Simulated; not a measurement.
A series of calculations on Cl

Part 1: Relaxation

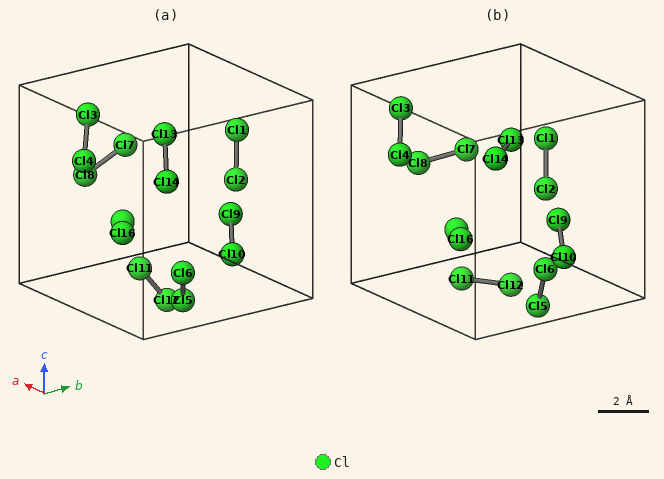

The structure of an amorphous cell of composition Cl before (left) and after (right) a relaxation, at one scale.

The picture is a ball-and-stick view of the cell of the calculation, seen from a free direction.

The cell holds 8 Cl2. The run prepares the start of a later molecular dynamics calculation, from a guessed geometry.

Computed with an electronic-structure code, DFT PBE-D3(BJ), scalar-relativistic, plane waves, PAW. Set-up: plane-wave cutoff 420 eV; k-point mesh 1 × 1 × 1; occupations fermi dirac; smearing width 0.05 eV; no spin polarisation; atoms relaxed in a fixed cell; force threshold 0.3 eV/Å; at most 15 steps.

Describe what moved and what it gained.

A Cl atom moves most: 1.38 Å along [−3 2 1]. The cell stays as it was. Some distances before and after: Cl–Cl 2.015 → 2.048 Å, Cl–Cl 2.015 → 2.024 Å. Over 12 accepted moves (13 points after the start) the energy falls by 108 meV per atom. The largest force component goes from 0.5 to 0.17 eV/Å. 1 step only repeated the SCF at the same geometry. The forces were under the threshold at step 1 (counted from 0), but the run went on from there. Cost: 19 s on 1 thread of Intel(R) Xeon(R) 6975P-C (Granite Rapids), with other jobs on the host, peak memory 0.53 GiB.

Limits of the set-up: the program's low-accuracy preset was used; the periodic images lie only 8.4 Å apart, so the values are limited by the cell's size.

Part 2: Dynamics

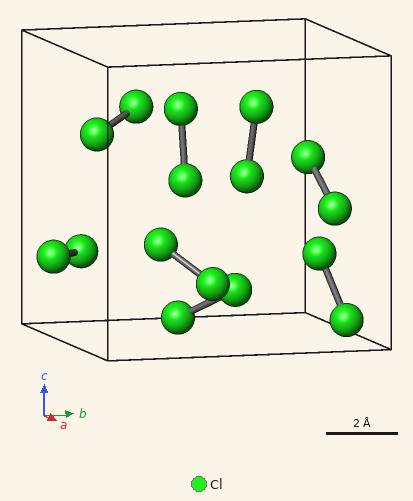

Starting frame of a dynamics run of a periodic cell with 8 Cl2 at 1.57 g/cm³. A ball-and-stick model of the simulation cell, seen slightly off an axis.

Computed with DFT PBE-D3(BJ), scalar-relativistic, plane waves, PAW.

The input:
```yaml
accuracy: low
crystal:
  lattice:
    - [8.434327, 0.0, 0.0]
    - [0.0, 8.434327, 0.0]
    - [0.0, 0.0, 8.434327]
  atoms:
    - { symbol: Cl, position: [0.39133251, 0.70359779, 0.75753691] }
    - { symbol: Cl, position: [0.35984509, 0.67979892, 0.51796886] }
    - { symbol: Cl, position: [0.96089072, 0.26461062, 0.83918093] }
    - { symbol: Cl, position: [0.98148414, 0.27407776, 0.59785955] }
    - { symbol: Cl, position: [0.17134712, 0.49384997, 0.02032524] }
    - { symbol: Cl, position: [0.3226306, 0.64963005, 0.12792328] }
    - { symbol: Cl, position: [0.43488473, 0.26677768, 0.78036494] }
    - { symbol: Cl, position: [0.57557036, 0.08549492, 0.71020862] }
    - { symbol: Cl, position: [0.53525661, 0.88240596, 0.26916121] }
    - { symbol: Cl, position: [0.59638119, 0.95954625, 0.04768303] }
    - { symbol: Cl, position: [0.18070844, 0.0520301, 0.24578611] }
    - { symbol: Cl, position: [-0.00472329, 0.20596991, 0.23497556] }
    - { symbol: Cl, position: [0.76499318, 0.77280747, 0.63063803] }
    - { symbol: Cl, position: [0.94380083, 0.81282802, 0.47644192] }
    - { symbol: Cl, position: [0.57650681, 0.31073766, 0.32683279] }
    - { symbol: Cl, position: [0.72963276, 0.44756469, 0.20660492] }
basis:
  ecutwfc: 420.0
kpoints:
  mp_grid: { grid: [1, 1, 1] }
hamiltonian:
  xc: pbe
  dispersion: d3bj
scf:
  occupations: { method: fermi_dirac, width: 0.05 }
  lower_state_search: "off"
md:
  timestep: 2
  n_steps: 300
  ensemble: nvt_langevin
  temperature: 1500.0
  initial_velocities: maxwell_boltzmann
  seed: 936881
  friction: 0.02
```

Run as
```bash
dft run input.yaml --threads 1 --pin off --max-ram 3072MiB --backend cpu --events-out ev --progress --plain --runs-dir out
```

### Predict how the run goes.

Over the second half the temperature averages 1384 K (spread ±242 K). The potential energy in the second half lies on average 107 meV per atom above the first frame. Root-mean-square distances from the starting positions over the second half, with the common drift of all atoms taken out: Cl 1.09 Å. The molecules turn and drift from their places. Bond changes: 2 Cl–Cl bonds form between 82 fs and 220 fs; 2 Cl–Cl bonds break between 210 fs and 324 fs.

Along the run (each row but the first and the last is the mean over the interval that it begins):

| time (fs) | potential energy (meV/atom) | T (K) |
| --- | --- | --- |
| 0.0 | 0.0 | 1406 |
| 100.0 | 129.1 | 1583 |
| 200.0 | 111.8 | 1688 |
| 300.0 | 96.1 | 1479 |
| 400.0 | 124.6 | 1446 |
| 500.0 | 100.3 | 1233 |
| 600.0 | 66.1 | 1138 |

The paths of the atoms:

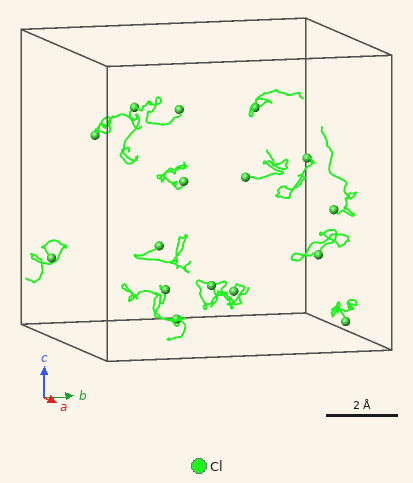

Limits of the set-up: the program's low-accuracy preset was used; the periodic images lie only 8.4 Å apart, so the values are limited by the cell's size.

Part 3: Dynamics

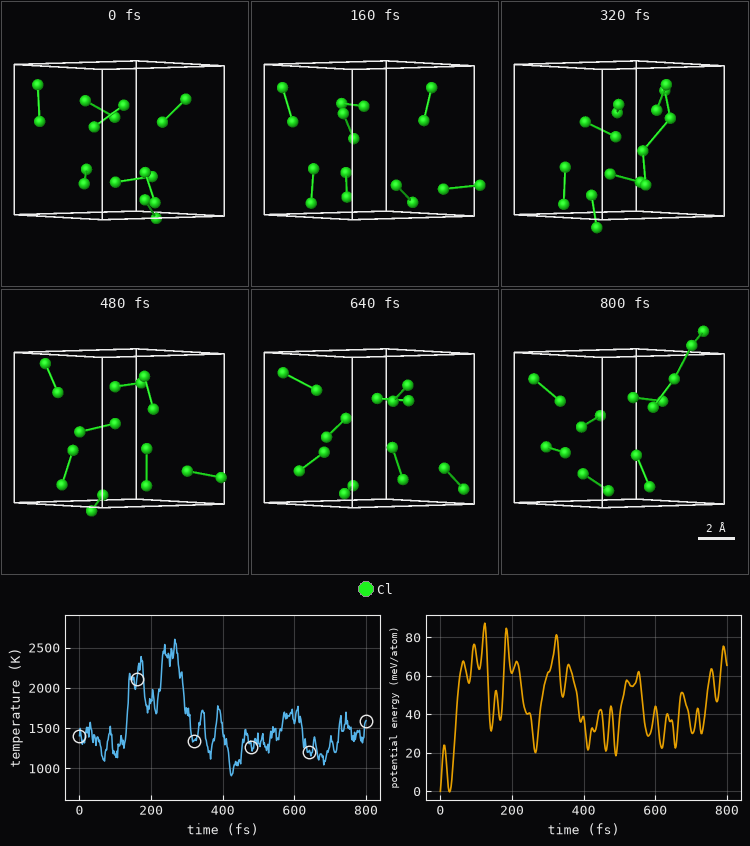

First-principles dynamics of a periodic cell with 8 Cl2 at 1.57 g/cm³, 800 fs long. It starts from the last geometry of an earlier run, with fresh velocities. Frames and the history of the run. Style: ball-and-stick. Shown: the simulation cell, from a free direction. Atoms that leave the cell re-enter on the other side.

The calculation used an electronic-structure code, DFT PBE-D3(BJ), scalar-relativistic, plane waves, PAW. Set-up: plane-wave cutoff 420 eV; k-point mesh 1 × 1 × 1; Fermi-Dirac smearing 0.05 eV; low-accuracy preset; Langevin thermostat (NVT); set temperature 1500 K; time step 2 fs; friction 0.005 per fs.

### What do the frames and curves show?

Root-mean-square distances from the starting positions over the second half, with the common drift of all atoms taken out: Cl 2.13 Å. The molecules turn and drift from their places. The mean temperature in the second half is 1361 K (standard deviation 184 K). The potential energy in the second half lies on average 41.3 meV per atom above the first frame.

Limits of the set-up: the program's low-accuracy preset was used; the periodic images lie only 8.4 Å apart, so the values are limited by the cell's size.

Cost: 9.3 min on 1 thread of Intel(R) Xeon(R) 6975P-C (Granite Rapids), with other jobs on the host, peak memory 0.55 GiB.
